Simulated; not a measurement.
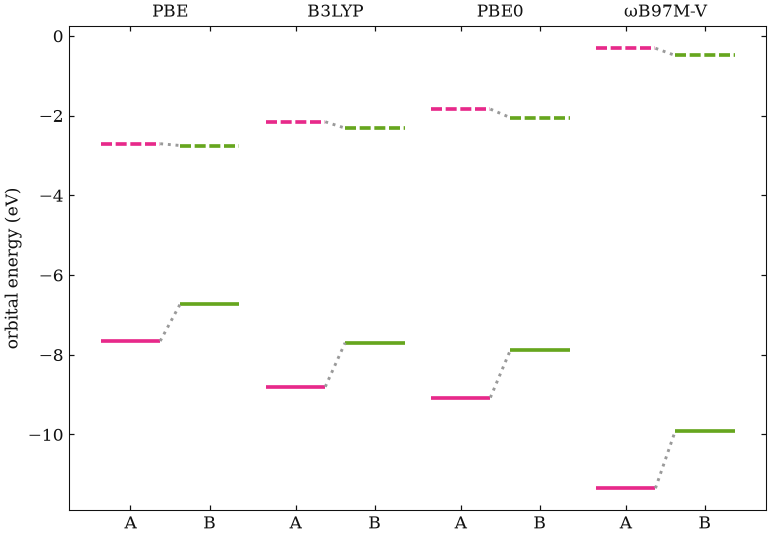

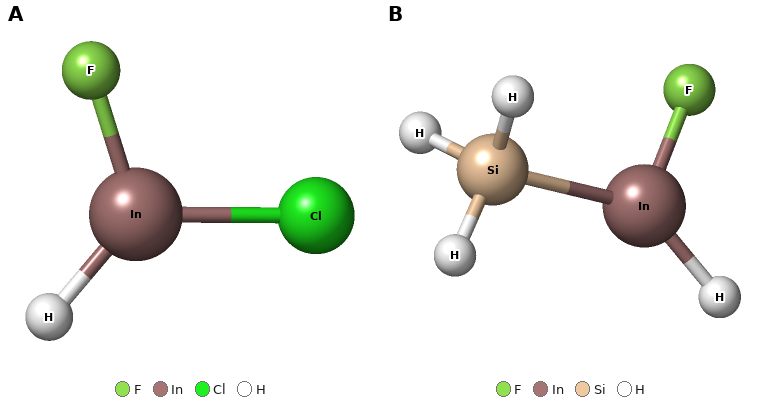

One change: A, InHClF (SMILES [F][InH][Cl]), becomes B, InSiH₄F (SMILES [F][InH][SiH3]). Cl on In is replaced by SiH₃. HOMO (solid) and LUMO (dashed) computed in def2-TZVPP at PBE0-D4/def2-TZVP geometries, both minima by their frequencies, gas phase.

### What does the change do to HOMO and LUMO?

PBE: the HOMO rises by 0.92 eV, the LUMO falls by 0.04 eV, and the separation goes from 4.95 to 3.99 eV. B3LYP: the HOMO rises by 1.10 eV, the LUMO falls by 0.16 eV, and the separation goes from 6.65 to 5.39 eV. PBE0: the HOMO rises by 1.18 eV, the LUMO falls by 0.21 eV, and the separation goes from 7.24 to 5.84 eV. ωB97M-V: the HOMO rises by 1.44 eV, the LUMO falls by 0.18 eV, and the separation goes from 11.04 to 9.42 eV.

### Do the functionals agree on the effect?

They agree on the direction for both levels; the HOMO shift lies between 0.92 and 1.44 eV and the LUMO shift between −0.21 and −0.04 eV, while the separations themselves differ by up to 6.1 eV between functionals.

Note: core potentials past krypton; spin-orbit coupling is left out, and with In it can shift these values.
